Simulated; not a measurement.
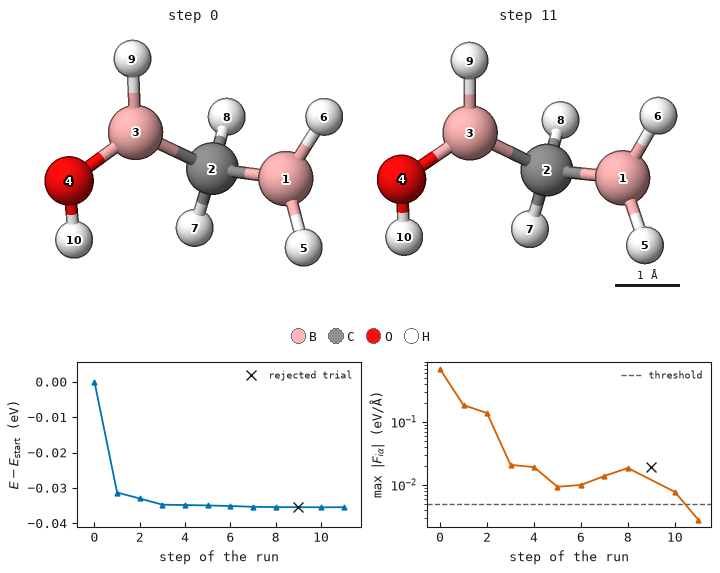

First and last geometry of a relaxation of CH₆B₂O, with the history of the run. The picture is a ball-and-stick view, seen face on.

The start comes from PBE-D4/def2-SVP.

Level of theory: RKS PBE0-D4/def2-TZVP.

Input file:
```yaml
crystal:
  periodic: [false, false, false]
  atoms:
    - {symbol: B, position_ang: [-1.319168, 0.621611, -0.021019]}
    - {symbol: C, position_ang: [-0.377144, -0.587510, -0.261730]}
    - {symbol: B, position_ang: [0.952517, -0.227808, 0.536787]}
    - {symbol: O, position_ang: [2.087444, 0.212014, -0.071089]}
    - {symbol: H, position_ang: [-1.467954, 1.480754, -0.873597]}
    - {symbol: H, position_ang: [-1.878726, 0.769827, 1.051014]}
    - {symbol: H, position_ang: [-0.162445, -0.796727, -1.330020]}
    - {symbol: H, position_ang: [-0.763864, -1.488808, 0.263513]}
    - {symbol: H, position_ang: [1.019246, -0.319217, 1.749065]}
    - {symbol: H, position_ang: [1.993096, 0.284663, -1.039925]}
basis:
  gaussian: {orbitals: def2-TZVP}
hamiltonian: {xc: pbe0, dispersion: d4}
relax: {f_tol: 0.005, max_steps: 150}
```

Command:
```bash
dft run in.yaml --threads 2 --pin off --events-out ev --progress --plain --max-ram 4352MiB
```

> What do the curves and the structures tell?

It converged. H5 moves most after the best rigid fit: 0.12 Å. Largest moves by element: H 0.12 Å, O 0.07 Å, C 0.05 Å, B 0.03 Å. Among the contacts that change: B1–H5 1.219 → 1.198 Å, C2–H7 1.110 → 1.093 Å, O4–H10 0.976 → 0.962 Å, C2–H8 1.113 → 1.099 Å. Among the angles between lasting bonds that change: B1–C2–B3 104.7° → 107.4°. Over 10 accepted moves (11 points after the start) the energy falls by 0.035 eV. The largest force component goes from 0.69 to 0.0028 eV/Å. The line search rejected the trial step at point 9 of the run, counted from 0.

```
step  E − E(0), eV  largest force component, eV/Å      note
   0        0.0000                         0.6858          
   1       -0.0313                         0.1847          
   2       -0.0330                         0.1380          
   3       -0.0347                         0.0207          
   4       -0.0348                         0.0191          
   5       -0.0350                         0.0093          
   6       -0.0351                         0.0099          
   7       -0.0353                         0.0138          
   8       -0.0354                         0.0185          
   9       -0.0354                         0.0194  rejected
  10       -0.0355                         0.0077          
  11       -0.0355                         0.0028
```

Timing: the PBE0-D4/def2-TZVP relaxation behind this (10 atoms in its input) took 30 s of wall time on 2 threads of Arm Neoverse V2. The host was shared, and the program was a development build.
